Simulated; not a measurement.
## Run report: CF₂, single-point calculation

The run: single-point calculation of CF₂. Method and program: HF/def2-SVP, RHF.

The geometry was optimised with B3LYP/def2-SVP.

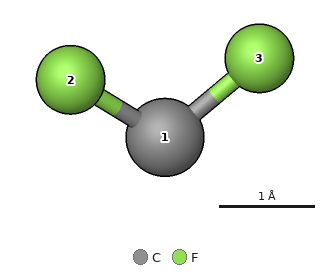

The structure (ball-and-stick view, seen at a tilt; atoms are numbered from 1 in the order of the input). Bond lengths as drawn: C–F 1.30 Å.

## Key numbers

```tsv
quantity	value
outcome	converged
total energy	−236.467247 hartree
basis functions	42
SCF solution under orbital rotations	stable
hardware	1 thread of Arm Neoverse V1, 24 GiB of memory available, shared host
peak memory	0.083 GiB
```

## Input file
```yaml
crystal:
  periodic: [false, false, false]
  atoms:
    - {symbol: C, position_ang: [-0.174303, 0.573355, -0.038680]}
    - {symbol: F, position_ang: [0.299484, 1.510504, -0.802845]}
    - {symbol: F, position_ang: [-1.117281, 1.147341, 0.645425]}
basis:
  gaussian: {orbitals: def2-SVP}
hamiltonian: {xc: hf}
total_charge: 0
```

Run as:
```bash
dft run input.yaml --threads 1 --pin off --max-ram 3480MiB --events-out events.jsonl --progress --plain --runs-dir runs
```

## What the program printed
```
Functional definition: HF
  name "HF"
  exchange = exact_x
  correlation = 0
408 factors; integrals over basis functions are off by at most 1.0e-3 eV
mean field evaluation 1: about -6433.0413 eV, gradient 2.8e1 eV
mean field evaluation 2: about -6433.0466 eV, gradient 2.8e1 eV
mean field evaluation 4: about -6434.5716 eV, gradient 2.6e0 eV
mean field evaluation 8: about -6434.6016 eV, gradient 2.0e-4 eV
mean field -6434.60158075 eV, -236.4672465628 hartree, gradient 7.3e-6 eV, S^2 0.000000; 0 other end points of the search recorded, 0 dependent functions left out
reference -6434.60158075 eV, -236.4672465628 hartree; 12, 12 occupied and 30, 30 virtual orbitals, 408 factors
Total energy: -6434.60158075 eV, -236.4672465628 hartree
```

Run time: the run behind this (3 atoms in its input) needed 0.16 s of wall time on one thread of Arm Neoverse V1. The machine was shared, so the time is rough. The program was a development build.
